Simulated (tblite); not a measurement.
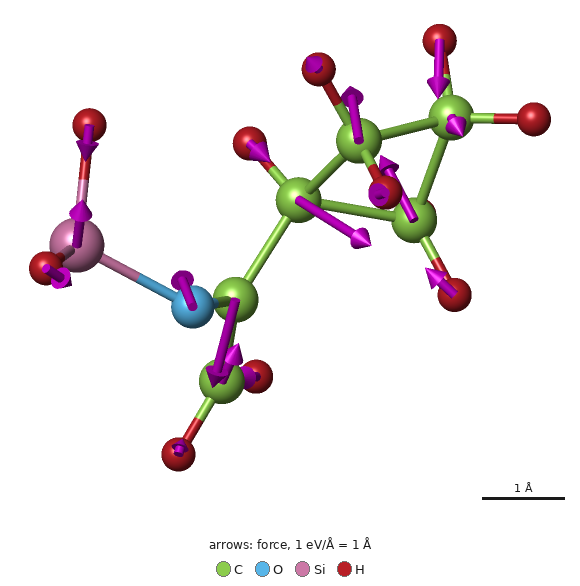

Starting geometry of C6H11OSi (multiplicity 2) with the computed forces as purple arrows. A ball-and-stick model, seen from a free direction.

Theory: GFN2-xTB geometry optimisation, gas phase (tblite 0.8.0). 

**What follows when this structure is relaxed?**

It isn't relaxed: the largest force vector, on a C atom, is 1.49 eV/Å. The final displacements have little in common with the starting forces (cosine between the two patterns 0.19). The energy falls by 0.432 eV in 136 geometry steps. The largest move after the best rigid fit is that of an H atom, 1.26 Å. By element the largest moves are H 1.26 Å, O 0.73 Å, C 0.68 Å, Si 0.62 Å. Among the contacts that change: C–O 1.385 → 1.348 Å, H–Si 1.490 → 1.458 Å, O–Si 1.655 → 1.627 Å, C–C 1.564 → 1.538 Å. Among the angles between lasting bonds that change: C–O–Si 120.2° → 137.2°, O–Si–H 110.1° → 100.2°, H–Si–H 108.8° → 117.2°. Among other motions, torsion angles change about C–O by about 65°, C–C by about 50°. The run took 0.82 s on 1 thread of Arm Neoverse V2, with other jobs on the host.
